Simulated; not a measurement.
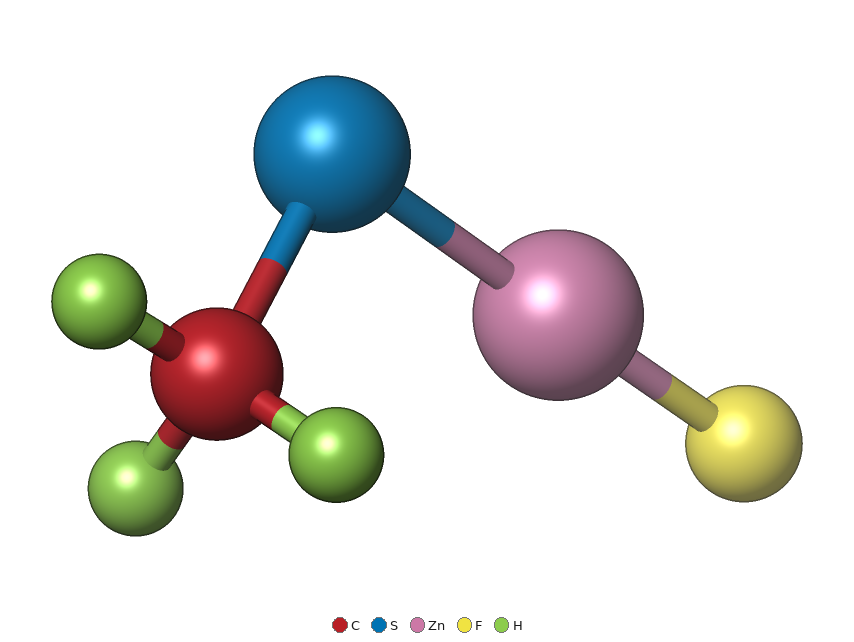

Starting geometry of the run.

Input file:

```yaml
crystal:
  periodic: [false, false, false]
  atoms:
    - {symbol: C, position_ang: [-0.488144, 1.026822, -0.216333]}
    - {symbol: S, position_ang: [1.129228, 0.494828, 0.439198]}
    - {symbol: Zn, position_ang: [0.950992, -1.638305, 0.413776]}
    - {symbol: F, position_ang: [0.825542, -3.383726, 0.400935]}
    - {symbol: H, position_ang: [-1.309208, 0.709552, 0.424151]}
    - {symbol: H, position_ang: [-0.459674, 2.116368, -0.228011]}
    - {symbol: H, position_ang: [-0.648736, 0.674461, -1.233717]}
basis:
  gaussian: {orbitals: def2-SVP}
hamiltonian: {xc: {name: BLYP}}
md: {timestep: 2 fs, n_steps: 20, ensemble: nvt_nose_hoover, temperature: 500, initial_velocities: maxwell_boltzmann, seed: 651}
```

Command:

```sh
dft run in.yaml --threads 4 --pin off --events-out ev --progress --plain --max-ram 10444MiB
```

Result (its end):

```
mean field -63046.76979143 eV, -2316.9260551998 hartree, gradient 1.1e-5 eV, S^2 0.000000; 1 other end points of the search recorded, 0 dependent functions left out
the calculation of the forces begins
reference -63046.77012533 eV, -2316.9260674702 hartree; 32, 32 occupied and 60, 60 virtual orbitals, 1043 factors
md step    20: t =    40.00 fs  T =   178.6 K  F+E_penalty+E_count = -63046.76979143 eV  E_kin = 0.115413 eV  conserved = -63046.66306227 eV  (29 SCF iters)
Total energy: -63046.77012533 eV, -2316.9260674702 hartree
Atom 0 at    -0.477533     1.187531    -0.220875 Å, force    -1.881291     0.768507     0.150779 eV/Å
Atom 1 at     1.056393     0.599028     0.471323 Å, force     1.385747    -1.568846     0.528807 eV/Å
Atom 2 at     0.992295    -1.715941     0.383520 Å, force    -0.120660     2.363176     0.071297 eV/Å
Atom 3 at     0.802000    -3.421432     0.457794 Å, force    -0.037175    -1.197468    -0.000486 eV/Å
Atom 4 at    -1.305995     1.326899     0.570757 Å, force     0.964000     0.133275    -0.729200 eV/Å
Atom 5 at    -0.219667     2.168124    -0.715535 Å, force    -0.440378    -0.461559     0.300642 eV/Å
Atom 6 at    -0.937075     0.522477    -0.969687 Å, force     0.129757    -0.037087    -0.321839 eV/Å
Dipole moment:    -0.146007     0.244940    -0.160602 e Å
```

Self-consistency was reached.

Cost: a run of the calculation behind this (7 atoms in its input) took 17 s of wall time on 4 threads of Arm Neoverse V2. The host was shared, and the program was a development build.
